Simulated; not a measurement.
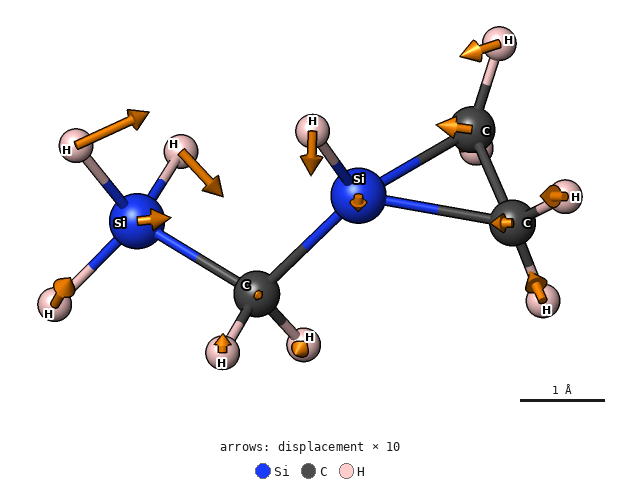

This is a relaxation of C₃H₁₀Si₂. The starting structure is drawn; orange arrows show the displacements, magnified 10 times. The two geometries are superimposed by the best rigid fit.

A ball-and-stick model, seen at a tilt.

The start comes from PBE-D4/def2-SVP.

All numbers below come from an electronic-structure code, RKS PBE0-D4/def2-TZVP. Set-up: force threshold 0.005 eV/Å; at most 150 steps.

**What did the optimiser do to the structure, and how much energy did it gain?**

An H atom moves most after the best rigid fit: 0.10 Å. Largest moves by element: H 0.10 Å, C 0.05 Å, Si 0.04 Å. Near-neighbour distances that change, for instance: C–Si 1.873 → 1.843 Å, C–Si 1.896 → 1.874 Å, C–Si 1.884 → 1.863 Å, H–Si 1.507 → 1.489 Å. The energy falls by 6.72 kJ/mol in 10 geometry steps. Largest force component: 0.6 eV/Å at the start, 0.0043 eV/Å at the end. The forces were under the threshold at step 5 (counted from 0), but the run went on from there. Cost: 60 s on 4 threads of Arm Neoverse V1, with other jobs on the host.
